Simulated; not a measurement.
```xyz
18

Ge   -0.4038   -2.5701    1.1150
S    -0.3534   -1.8550   -0.9348
C     0.1744    0.9289   -0.3907
C    -0.4357    1.3942   -1.6515
C    -0.5753    1.0965    0.8678
C     1.5154    0.4767   -0.3851
H     1.1606   -0.6571   -0.6148
H    -1.7832   -2.3018    1.7650
H    -0.0993   -4.0780    1.2326
H     0.6431   -1.8319    1.9994
H    -1.5175    1.2771   -1.6577
H    -0.2044    2.4669   -1.7441
H     0.0003    0.8922   -2.5145
H    -0.1559    0.5035    1.6793
H    -1.6356    0.8791    0.7472
H    -0.4831    2.1570    1.1513
H     2.1275    0.7592   -1.2383
H     2.0260    0.4628    0.5738
```

A transition-state structure; geometry: PBE0-D4/def2-TZVP.

Level of theory: RKS PBE0-D4/def2-TZVPP.

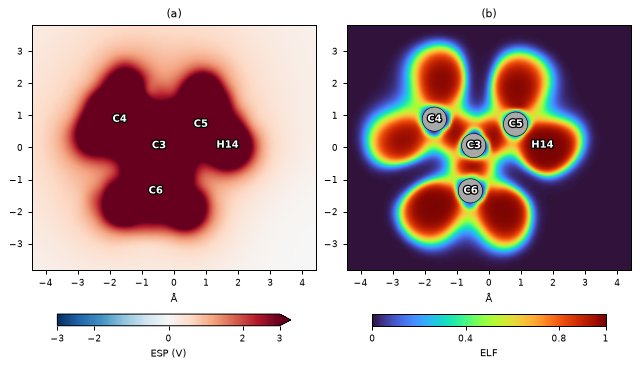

GeH3S···C4H9. (a) electrostatic potential; (b) ELF on the plane of atoms C4, C3 and C6. Grey discs cover the atomic cores in the ELF map.

**Describe what can be read from this map.**

- Atoms in the plane: C and H.
- C–C (1.42 Å): the ELF peaks at about 0.95 between the atoms, as expected for a covalent bond.
- C–H (1.09 Å): the ELF climbs to about 1 towards the hydrogen, as it does in any bond to H; a covalent bond by its length.
- C–C (1.47 Å): the ELF peaks at about 0.95 between the atoms (a shared electron pair).
- The potential has no marked negative region in this plane.

A run of the PBE0-D4/def2-TZVPP calculation behind this (18 atoms in its input) took 2.6 s of wall time on one NVIDIA H100 GPU, with 2 threads of AMD EPYC 7R13. The command was `dft run in.yaml --threads 2 --pin off --events-out ev --progress --plain --max-ram 20480MiB --backend cuda --devices 0, --max-vram 18GiB`. The host and GPU were shared, so the time is rough. The program was a development build.
